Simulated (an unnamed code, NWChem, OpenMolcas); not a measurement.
Correcting a cheap level on molecular compounds of S

The atomisation energy (no zero-point term) in kJ/mol of 6 molecular compounds of S: x at HF/3-21G, y at CCSD(T)/CBS estimate. Shapes, held fixed at every level: PBE0-D4/def2-TZVP. Flexible molecules stand in one conformer, not always the lowest. Programs: unnamed code, NWChem 7.3.0, OpenMolcas 26.06. A level may come from different programs for different species; with the same settings they agree closely.

| molecule | x (kJ/mol) | y (kJ/mol) |
| --- | --- | --- |
| CH4S2 (methyl hydrodisulfide) | 1304 | 2250 |
| C2H6S2 (dimethyl disulfide) | 2220 | 3484 |
| C2H6S (dimethyl sulfide) | 2236 | 3216 |
| C3H8S2 (methyl ethyl disulfide) | 3137 | 4721 |
| C3H8S (2-propanethiol) | 3160 | ? |
| C4H10S (diethyl sulfide) | 4059 | 5684 |

Problem. Fit y = c + s·x to the known rows and predict y for C3H8S.

Solution. 
1. Means of the 5 rows: x = 2591.20, y = 3871.0.
2. Σ(Δx)² = 4373175, Σ(Δx·Δy) = 5587913, so the slope is 5587913/4373175 = 1.2778.
3. Intercept: 3871.0 − (1.2778) × 2591.20 = 560.0. The largest residual of the fit is 201.
4. C3H8S: 560.0 + 1.2778 × 3160 = 4598 kJ/mol.

CCSD(T)/CBS estimate gives 4462 kJ/mol, so the prediction is off by +136 kJ/mol, within the largest residual. Uncorrected, HF/3-21G misses it by -1302 kJ/mol, and the other rows by 1280 on average. The line removes about 90 % of this miss. Left out in turn, the other rows are missed by 169 kJ/mol on average. The CBS estimate extrapolates MP2 from def2-TZVPP and def2-QZVPP and adds CCSD(T) − MP2 in the triple-zeta set, cores frozen.

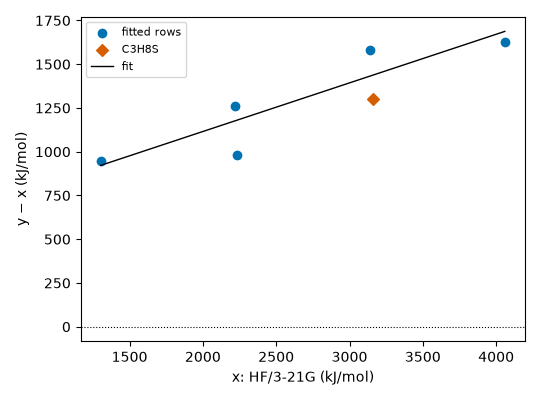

The correction y − x against x, with the fitted line and the withheld molecule.

Wall times, where recorded: unnamed code (24 runs), 0.04 to 9.3 s each. They ran on one thread of various AMD EPYC, Arm Neoverse and Intel Xeon processors. The hosts were shared, and the unnamed code was a development build.
